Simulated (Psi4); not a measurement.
**A workflow on SiH2OF (SMILES O[SiH]F)**

We compute a geometry optimisation (UB97-3c/def2-mTZVP), then the harmonic vibrations of SiH2OF. 

Program for the calculation: Psi4 1.11.

**1. Starting point**

SiH2OF has 5 atoms, charge 0, and is taken as a doublet. SMILES: `O[SiH]F`. All atoms were displaced at random from a relaxed shape. The run starts from this shape.

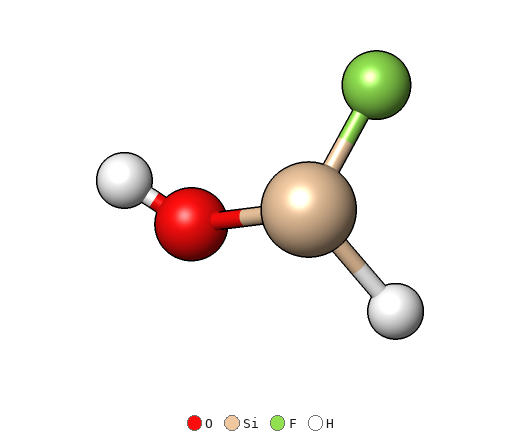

Viewed from a chosen angle; oxygen red, silicon light orange, fluorine green, hydrogen white.

**2. A structure relaxation at UB97-3c/def2-mTZVP (density fitting) (run 1)**

File calc.in:

```
memory 1600 MB

molecule mol {
  0 2
  O
  Si 1 1.716051
  F 2 1.501358 1 109.95173
  H 1 0.84258 2 124.84205 3 -68.84293
  H 2 1.460244 3 108.18672 1 110.25036
  symmetry c1
}

set reference uks
set geom_maxiter 60

e, wfn = optimize('b97-3c', return_wfn=True)
```

Run with:

```bash
$ psi4 -n 1 calc.in calc.out
```

calc.out:

```text
Psi4 1.11 release

gradient() will perform analytic gradient computation.

   => Loading Basis Set <=

    Name: DEF2-MTZVP
    Role: ORBITAL
    Keyword: BASIS

   => B973C: Empirical Dispersion <=

        s6 =       1.000000
        s8 =       1.500000
        a1 =       0.370000
        a2 =       4.100000
        s9 =       1.000000

         ---------------------------------------------------------
                                   SCF
                              UKS Reference
                        1 Threads,   1525 MiB Core
         ---------------------------------------------------------

  ==> Geometry <==

    Molecular point group: c1
    Full point group: C1

    Geometry (in Angstrom), charge = 0, multiplicity = 2:

       Center              X                  Y                   Z               Mass
    ------------   -----------------  -----------------  -----------------  -----------------
         O            0.010183240943     0.407259052255    -1.413961298969    15.994914619570
         SI           0.010183240943     0.407259052255     0.302089701031    27.976926534650
         F            0.010183240943    -1.003988084866     0.814395627339    18.998403162730
         H            0.655101054775     0.157667672377    -1.895340788449     1.007825032230
         H           -1.291363451113     0.999517369854     0.597925522342     1.007825032230

  Running in c1 symmetry.

  Rotational constants: A =      0.97475  B =      0.25857  C =      0.21359 [cm^-1]
  Rotational constants: A =  29222.36308  B =   7751.70793  C =   6403.23763 [MHz]
  Nuclear repulsion =  112.146907052165361

  Charge       = 0
  Multiplicity = 2
  Electrons    = 33
  Nalpha       = 17
  Nbeta        = 16

  ==> Algorithm <==

  SCF Algorithm Type is DF.
  DIIS enabled.
  MOM disabled.
  Fractional occupation disabled.
  Guess Type is SAD.
  Energy threshold   = 1.00e-08
  Density threshold  = 1.00e-08
  Integral threshold = 1.00e-12

  ==> Primary Basis <==

  Basis Set: DEF2-MTZVP
    Blend: DEF2-MTZVP
    Number of shells: 35
    Number of basis functions: 71
    Number of Cartesian functions: 75
    Spherical Harmonics?: true
    Max angular momentum: 2

  ==> DFT Potential <==

   => LibXC <=

    Version 7.1.2

   => Composite Functional: B973C <=

    Deriv               =              1
    GGA                 =           TRUE
    Meta                =          FALSE

    Exchange Hybrid     =          FALSE
    MP2 Hybrid          =          FALSE

   => Exchange-Correlation Functionals <=

   => LibXC Density Thresholds  <==

    XC_GGA_XC_B97_3C:  1.00E-14

   => Molecular Quadrature <=

    Radial Scheme          =       TREUTLER
    Pruning Scheme         =           NONE
    Nuclear Scheme         =       TREUTLER

    Blocking Scheme        =         OCTREE
    BS radius alpha        =              1
    Pruning alpha          =              1
    Radial Points          =             75
    Spherical Points       =            302
    Total Points           =         109336
    Total Blocks           =            876
    Max Points             =            256
    Max Functions          =             69
    Weights Tolerance      =       1.00E-15

   => Loading Basis Set <=

    Name: (DEF2-MTZVP AUX)
    Role: JKFIT
    Keyword: DF_BASIS_SCF

  ==> Integral Setup <==

  DFHelper Memory: AOs need 0.014 GiB; user supplied 0.929 GiB.
  SCF_SUBTYPE=INCORE selected. In-core MEM_DF algorithm will be used.
  Using in-core AOs.

  ==> MemDFJK: Density-Fitted J/K Matrices <==

    J tasked:                   Yes
    K tasked:                    No
    wK tasked:                   No
    Memory [MiB]:               951
    Algorithm:                 Core
    Schwarz Cutoff:           1E-12
    Mask sparsity (%):       1.0712
    Fitting Condition:        1E-10

   => Auxiliary Basis Set <=

  Basis Set: (DEF2-MTZVP AUX)
    Blend: DEF2-UNIVERSAL-JKFIT
    Number of shells: 100
    Number of basis functions: 318
    Number of Cartesian functions: 381
    Spherical Harmonics?: true
    Max angular momentum: 4

  Cached 100.0% of DFT collocation blocks in 0.189 [GiB].

  Minimum eigenvalue in the overlap matrix is 6.2941641715E-03.
  Reciprocal condition number of the overlap matrix is 1.2230640593E-03.
    Using symmetric orthogonalization.

  ==> Pre-Iterations <==

  SCF Guess: Superposition of Atomic Densities via on-the-fly atomic UHF (no occupation information).

   -------------------------
    Irrep   Nso     Nmo
   -------------------------
     A         71      71
   -------------------------
    Total      71      71
   -------------------------

  ==> Iterations <==

                           Total Energy        Delta E     RMS |[F,P]|

[... 2 lines left out ...]
   @DF-UKS iter   2:  -463.24710399688081    2.10273e+00   3.05126e-02 ADIIS/DIIS
[... 6 lines left out ...]
   @DF-UKS iter   9:  -465.65870844186020   -1.35036e-07   1.29782e-06 DIIS
[... 14 lines left out ...]
   @S^2 Expected:                7.500000000E-01
[... 54 lines left out ...]
    One-Electron Energy =                -868.6184342790517121
[... 29 lines left out ...]
 Dipole Y            :         -1.9400049            2.0427777            0.1027728
[... 212 lines left out ...]
    Weights Tolerance      =       1.00E-15
[... 46 lines left out ...]
   @DF-UKS iter   5:  -465.68540454576015   -9.53303e-07   8.52974e-06 DIIS
[... 6 lines left out ...]
  Energy and wave function converged.
[... 21 lines left out ...]
  @DF-UKS Final Energy:  -465.68540465899514
[... 9 lines left out ...]
    Total Energy =                       -465.6854046589951395
[... 123 lines left out ...]
	   Step    Total Energy     Delta E     Max Force     RMS Force      Max Disp      RMS Disp
[... 96 lines left out ...]
   @DF-UKS iter   3:  -465.68789209483242   -1.27988e-03   4.98274e-05 DIIS
[... 6 lines left out ...]
   @DF-UKS iter  10:  -465.68789884882437   -6.25278e-13   4.15039e-09 DIIS
[... 15 lines left out ...]
    Final Occupation by Irrep:
[... 15 lines left out ...]
    VV10 Nonlocal Energy =                  0.0000000000000000
[... 119 lines left out ...]
	Measures of convergence in internal coordinates in au.
[... 106 lines left out ...]
   @DF-UKS iter   2:  -465.68814085285055    7.42843e-05   2.38958e-04 ADIIS/DIIS
[... 6 lines left out ...]
   @DF-UKS iter   9:  -465.68824963150865   -2.67164e-12   6.56752e-09 DIIS
[... 15 lines left out ...]
    Final Occupation by Irrep:
[... 15 lines left out ...]
    VV10 Nonlocal Energy =                  0.0000000000000000
[... 119 lines left out ...]
	Measures of convergence in internal coordinates in au.
[... 100 lines left out ...]
   @DF-UKS iter   2:  -465.68830104031036    8.20008e-06   8.78040e-05 DIIS
[... 6 lines left out ...]
   @DF-UKS iter   9:  -465.68831492575237   -1.13687e-12   3.97275e-09 DIIS
[... 15 lines left out ...]
    Final Occupation by Irrep:
[... 15 lines left out ...]
    VV10 Nonlocal Energy =                  0.0000000000000000
[... 119 lines left out ...]
	Measures of convergence in internal coordinates in au.
[... 100 lines left out ...]
   @DF-UKS iter   2:  -465.68832147421114    7.96386e-07   2.75388e-05 DIIS
[... 6 lines left out ...]
  Energy and wave function converged.
[... 21 lines left out ...]
  @DF-UKS Final Energy:  -465.68832298855875
[... 9 lines left out ...]
    Total Energy =                       -465.6883229885587525
[... 123 lines left out ...]
	   Step    Total Energy     Delta E     Max Force     RMS Force      Max Disp      RMS Disp
[... 96 lines left out ...]
   @DF-UKS iter   3:  -465.68832519390202   -2.27531e-07   1.99063e-06 DIIS
[... 14 lines left out ...]
   @Spin Contamination Metric:   2.551490333E-03
[... 16 lines left out ...]
    Nuclear Repulsion Energy =            108.9859729489517974
[... 29 lines left out ...]
 Dipole X            :          0.9648131           -0.4935528            0.4712603
[... 101 lines left out ...]
	  Convergence Criteria     1.00e-06 *    3.00e-04 *             o    1.20e-03 *             o
[... 95 lines left out ...]
   @DF-UKS iter   4:  -465.68832650508648   -4.39741e-09   2.15281e-07 DIIS
[... 14 lines left out ...]
   @S^2 Observed:                7.525523111E-01
[... 16 lines left out ...]
    Two-Electron Energy =                 328.5311964405407252
[... 29 lines left out ...]
 Dipole Z            :          1.6506094           -1.9434046           -0.2927951
[... 189 lines left out ...]
                           Total Energy        Delta E     RMS |[F,P]|
[... 7 lines left out ...]
   @DF-UKS iter   6:  -465.68832745282162   -1.46656e-11   2.43685e-08 DIIS
[... 14 lines left out ...]
   @S   Observed:                5.000000000E-01
[... 39 lines left out ...]
    Final Occupation by Irrep:
              A
    DOCC [    16 ]
    SOCC [     1 ]
    NA   [    17 ]
    NB   [    16 ]

  @DF-UKS Final Energy:  -465.68832745282344

   => Energetics <=

    Nuclear Repulsion Energy =            108.9851455742552702
    One-Electron Energy =                -862.6048456717044246
    Two-Electron Energy =                 328.5324111736932764
    DFT Exchange-Correlation Energy =     -40.5844067390754546
    Empirical Dispersion Energy =          -0.0166317899921022
    VV10 Nonlocal Energy =                  0.0000000000000000
    Total Energy =                       -465.6883274528234438

  UHF NO Occupations:
  HONO-2 :   15  A 1.9998090
  HONO-1 :   16  A 1.9991011
  HONO-0 :   17  A 1.0000000
  LUNO+0 :   18  A 0.0008989
  LUNO+1 :   19  A 0.0001910
  LUNO+2 :   20  A 0.0001351
  LUNO+3 :   21  A 0.0000202

Computation Completed

Properties will be evaluated at   0.000000,   0.000000,   0.000000 [a0]

Properties computed using the SCF density matrix

 Multipole Moments:

 ------------------------------------------------------------------------------------
     Multipole            Electronic (a.u.)      Nuclear  (a.u.)        Total (a.u.)
 ------------------------------------------------------------------------------------

 L = 1.  Multiply by 2.5417464519 to convert [e a0] to [Debye]
 Dipole X            :          0.9654964           -0.4963902            0.4691062
 Dipole Y            :         -1.8291641            2.0941377            0.2649736
 Dipole Z            :          1.6504704           -1.9430450           -0.2925746
 Magnitude           :                                                    0.6130836

 ------------------------------------------------------------------------------------

	total time  =          3 seconds =       0.05 minutes

         ------------------------------------------------------------
                                   SCF GRAD
         ------------------------------------------------------------

  ==> Geometry <==

    Molecular point group: c1
    Full point group: C1

    Geometry (in Angstrom), charge = 0, multiplicity = 2:

       Center              X                  Y                   Z               Mass
    ------------   -----------------  -----------------  -----------------  -----------------
         O            0.008343942530     0.438335319396    -1.391061335623    15.994914619570
         SI           0.008343942530     0.438335319396     0.263066518093    27.976926534650
         F            0.008343942530    -1.074983833007     0.848365552231    18.998403162730
         H            0.780064046495     0.088160837521    -1.844766934995     1.007825032230
         H           -1.301404639250     1.051486600642     0.626821252038     1.007825032230

  Nuclear repulsion =  108.985145574255270

   => Molecular Quadrature <=

    Radial Scheme          =       TREUTLER
    Pruning Scheme         =           NONE
    Nuclear Scheme         =       TREUTLER

    Blocking Scheme        =         OCTREE
    BS radius alpha        =              1
    Pruning alpha          =              1
    Radial Points          =             75
    Spherical Points       =            302
    Total Points           =         109423
    Total Blocks           =            868
    Max Points             =            256
    Max Functions          =             69
    Weights Tolerance      =       1.00E-15

  -Total Gradient:
     Atom            X                  Y                   Z
    ------   -----------------  -----------------  -----------------
       1       -0.000004935180     0.000076642544     0.000034903146
       2       -0.000012829820     0.000182228210     0.000032782109
       3        0.000077574912     0.000183032917     0.000096060260
       4        0.000002639950     0.000129256958     0.000051887916
       5       -0.000049847212     0.000109580718     0.000001526436

	total time  =          0 seconds =       0.00 minutes

    			-----------------------------------------

    			 OPTKING 3.0: for geometry optimizations

    			        with contributions from

    			-----------------------------------------

	                            ===> Fragment 1 <==

	 Z (Atomic Numbers)          Masses                          Geom
	       8.000000            15.994915          0.01576777  0.82833370 -2.62872495
	      14.000000            27.976927          0.01576777  0.82833370  0.49712367
	       9.000000            18.998403          0.01576777 -2.03142503  1.60317855
	       1.000000             1.007825          1.47410741  0.16659984 -3.48610427
	       1.000000             1.007825         -2.45929835  1.98702170  1.18452050

	 - Coordinate -           - BOHR/RAD -       - ANG/DEG -
	 R(1,2)           =         3.125849           1.654128
	 R(1,4)           =         1.816520           0.961261
	 R(2,3)           =         3.066199           1.622563
[... 6 lines of this table left out ...]
	 D(4,1,2,5)       =         3.129728         179.320197

	        --- Internal Coordinate Step in ANG or DEG, aJ/ANG or AJ/DEG ---
	-------------------------------------------------------------------------------
	           Coordinate      Previous         Force          Change          New
	           ----------      --------        ------          ------        ------
	               R(1,2)       1.65413        0.00005        0.00001       1.65413
	               R(1,4)       0.96126        0.00009        0.00001       0.96127
	               R(2,3)       1.62256       -0.00007       -0.00001       1.62256
[... 6 lines of this table left out ...]
	           D(4,1,2,5)     179.32020        0.00000        0.06966     179.38986
	-------------------------------------------------------------------------------

	                                 ==> Convergence Check <==

	Measures of convergence in internal coordinates in au.

	Criteria marked as inactive (o), active & met (*), and active & unmet ( ).

	----------------------------------------------------------------------------------------------
	   Step    Total Energy     Delta E     Max Force     RMS Force      Max Disp      RMS Disp
	----------------------------------------------------------------------------------------------
	  Convergence Criteria     1.00e-06 *    3.00e-04 *             o    1.20e-03 *             o
	----------------------------------------------------------------------------------------------
	     9    -465.68832745   -9.48e-07 *    2.02e-05 *    8.74e-06 o    1.24e-03      5.48e-04 o  ~
	----------------------------------------------------------------------------------------------

Next Geometry in Ang
	Fragment 1 (Ang)

	    O   0.0085179695   0.4387147935  -1.3910252678
	   Si   0.0083319753   0.4384335745   0.2631087494
	    F   0.0084528363  -1.0749558005   0.8482106726
	    H   0.7799122734   0.0877538460  -1.8446935572
	    H  -1.3015238198   1.0513878305   0.6268244548

    Final optimized geometry and variables:
    Molecular point group: c1
    Full point group: C1

    Geometry (in Angstrom), charge = 0, multiplicity = 2:

    O
    SI            1    1.654128
    F             2    1.622563      1  111.144731
    H             1    0.961261      2  118.163548      3  -65.593429
    H             2    1.491212      3  107.187544      1  113.166139

    Psi4 run time: 0:00:39.68

[set-up sections that repeat, and orbital energies of the middle runs, are left out above]
```

Standard output:

```text
Optimizer: Optimization complete!
```

Wall time 41 s (1 thread of Intel Xeon Platinum 8488C (Sapphire Rapids), shared host); peak memory 0.46 GiB.

Steps, from the record of the run:

```csv
step,energy from the first frame kept (eV),largest force (eV/Å)
0,0.0000,10.1846
1,-0.7264,2.2671
2,-0.7943,0.7832
3,-0.8039,0.2975
4,-0.8056,0.1015
5,-0.8059,0.0355
6,-0.8059,0.0158
7,-0.8059,0.0116
8,-0.8060,0.0114
```

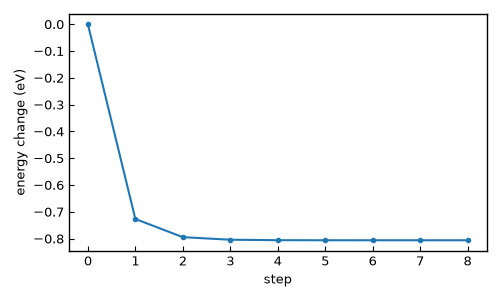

Energy along the run.

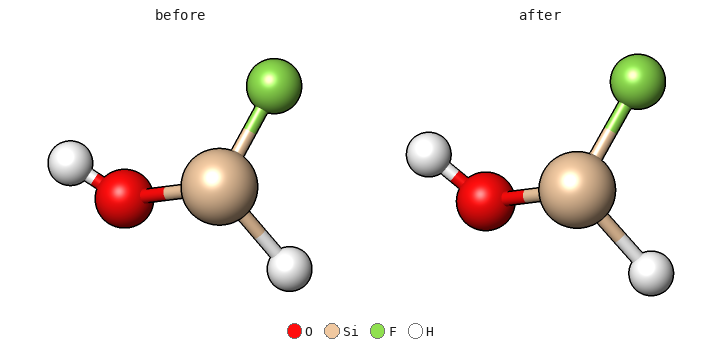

Before and after, at one scale.

After the run. Bond lengths: O1–Si2 1.654 Å, Si2–F3 1.623 Å, O1–H4 0.961 Å, Si2–H5 1.491 Å. Angles: O1–Si2–F3 111.1°, O1–Si2–H5 104.1°, F3–Si2–H5 107.2°, Si2–O1–H4 118.2°.

**3. The harmonic vibrations at UB97-3c/def2-mTZVP (density fitting) (run 2)**

File calc.in:

```
memory 1.6 GB

molecule {
  0 2
  O     -0.664442    -0.858382    -0.299433
  Si     0.293497     0.233340     0.492170
  F      0.266754     1.678370    -0.245314
  H     -1.612678    -0.701571    -0.316272
  H      1.672100    -0.314113     0.338994
}

set globals {
  reference                  uks
  t                          298.15
  rotational_symmetry_number 1
}

frequency('b97-3c')
print_variables()
```

Run with:

```bash
$ psi4 -i calc.in -o calc.out -n 1
```

calc.out, shortened:

```text
[...]
  Running in c1 symmetry.
[...]
  Nuclear repulsion =  108.985140313566689
[...]
  Multiplicity = 2
[...]
  Nalpha       = 17
  Nbeta        = 16
[...]
    Number of basis functions: 71
[...]
   @DF-UKS iter   1:  -465.40814779723701   -1.78686e-01   1.27848e-02 DIIS/ADIIS
[...]
   @DF-UKS iter  13:  -465.68832709346992   -1.08002e-12   5.47641e-09 DIIS
[...]
   @S^2 Observed:                7.525536818E-01
[...]
  @DF-UKS Final Energy:  -465.68832709346992
   => Energetics <=
    Nuclear Repulsion Energy =            108.9863046801200710
    One-Electron Energy =                -862.6070710123365188
    Two-Electron Energy =                 328.5334657315829645
    DFT Exchange-Correlation Energy =     -40.5843948727097796
    Empirical Dispersion Energy =          -0.0166316201266234
    VV10 Nonlocal Energy =                  0.0000000000000000
    Total Energy =                       -465.6883270934699226
[...]
  -Total Gradient:
     Atom            X                  Y                   Z
    ------   -----------------  -----------------  -----------------
       1        0.000079921747    -0.000065647474     0.000020946735
       2       -0.000105933708    -0.000070248489     0.000231045435
       3        0.000073588760    -0.000060924511     0.000186679374
       4        0.000124656188    -0.000017760749     0.000149123592
       5        0.000107923573    -0.000115047406    -0.000018691971
[...]
  ==> Harmonic Vibrational Analysis <==
[...]
  Freq [cm^-1]                 230.6726            316.8940            702.7091
[...]
  IR activ [km/mol]            64.6668             72.4864             46.4892
[...]
  Freq [cm^-1]                 768.3244            793.2527            877.9934
[...]
  IR activ [km/mol]             5.3983             114.9506            291.9025
[...]
  Freq [cm^-1]                 915.8370           2108.3673           3815.3769
[...]
  IR activ [km/mol]            34.5656             109.0876            85.9390
[...]
  Total E_0, Enthalpy at 0 [K]                                                         -465.66433965 [Eh]
[...]
  Total H, Enthalpy at  298.15 [K]                                                     -465.65925937 [Eh]
[...]
  Total G, Gibbs energy at  298.15 [K]                                                 -465.69113804 [Eh]
[...]
```

Standard output:

```text
Warning: used thermodynamics relations inappropriate for low-frequency modes: ['230.6726' '316.8940']
```

Wall time 2.3 min (1 thread of Intel Xeon Platinum 8488C (Sapphire Rapids), shared host); peak memory 0.45 GiB.

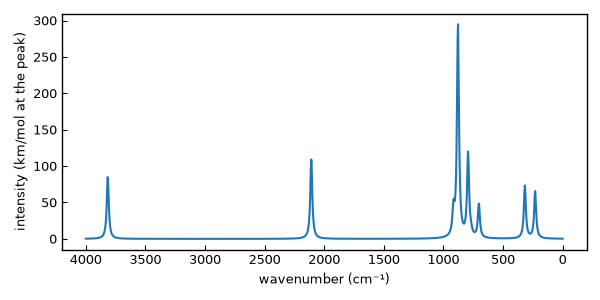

Harmonic infrared spectrum, unscaled, lines broadened by 10 cm⁻¹.

**4. What came out**

| quantity | value |
| --- | --- |
| run 1, UB97-3c/def2-mTZVP: total energy at the end | -465.68833 Eh |
| run 1, UB97-3c/def2-mTZVP: dipole moment | 1.56 D |
| run 1, UB97-3c/def2-mTZVP: HOMO energy (highest over α and β) | -5.14 eV |
| run 1, UB97-3c/def2-mTZVP: LUMO energy (lowest over α and β) | -3.81 eV |
| run 1, UB97-3c/def2-mTZVP: ⟨S²⟩ | 0.753 |
| run 2, UB97-3c/def2-mTZVP: lowest harmonic wavenumber | 231 cm⁻¹ |
| run 2, UB97-3c/def2-mTZVP: highest harmonic wavenumber | 3815 cm⁻¹ |
| run 2, UB97-3c/def2-mTZVP: zero-point energy | 63.0 kJ/mol |
| run 2, UB97-3c/def2-mTZVP: ideal-gas entropy at 298.15 K (symmetry number 1 as used) | 67.1 cal/(mol K) |

In words: The optimisation (run 1, UB97-3c/def2-mTZVP) took 9 steps and changed the energy by -0.806 eV. All 9 modes (run 2, UB97-3c/def2-mTZVP) are real, so the shape is a minimum at this level.
